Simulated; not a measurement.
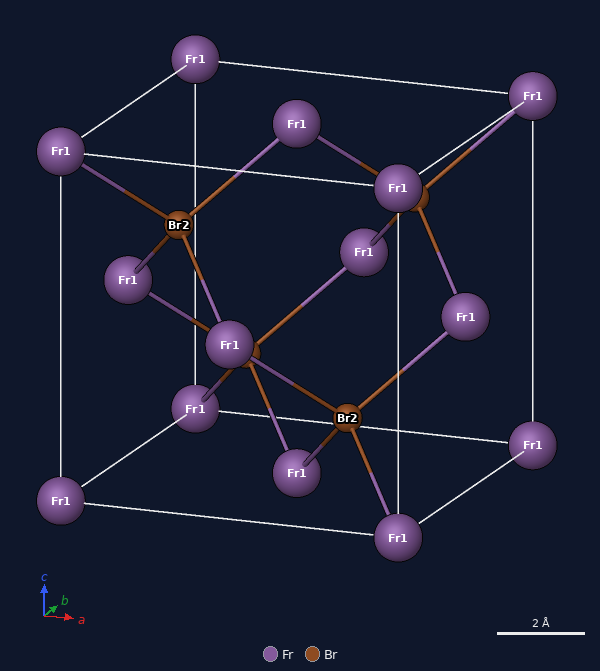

The starting point is a crystal of FrBr (built on the zincblende type). A ball-and-stick model of the conventional cell (4 times the calculation's cell), seen slightly off an axis. Lengths and directions refer to the drawn axes.

Level of theory: DFT r2SCAN, scalar-relativistic, plane waves, PAW. Settings: plane-wave cutoff 600 eV; k-point mesh 6 × 6 × 6; occupations gaussian; smearing width 0.05 eV; no spin polarisation.

Now this is done to it. The cell is strained by +2.2 % along a and −0.8 % across it (volume +0.6 %), the atoms keeping their fractional coordinates. No relaxation follows.

> What does the calculation give for the changed structure?

The energy changes by less than 1 meV per atom. Pressure: −0.2 GPa before, −0.2 GPa after. All forces vanish by symmetry. Some distances before and after: Br–Fr 3.636 → 3.644 Å. The space group (tolerance 0.01 Å) goes from F-43m (No. 216) to I-4m2 (No. 119).

The changed structure in the same view:

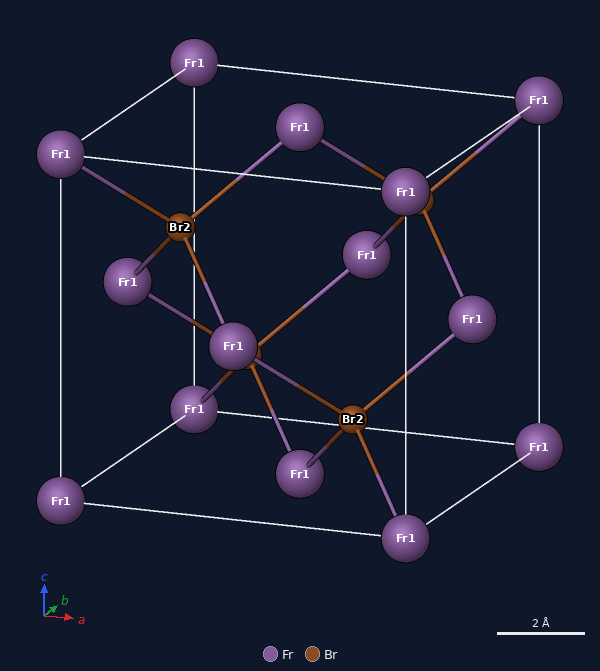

Run times: of two timed runs behind this (r2SCAN single point; inputs of 2 atoms), the shorter took 9.1 s of wall time and the longer 16 s, on 2 threads (processor not recorded). The program was a development build.
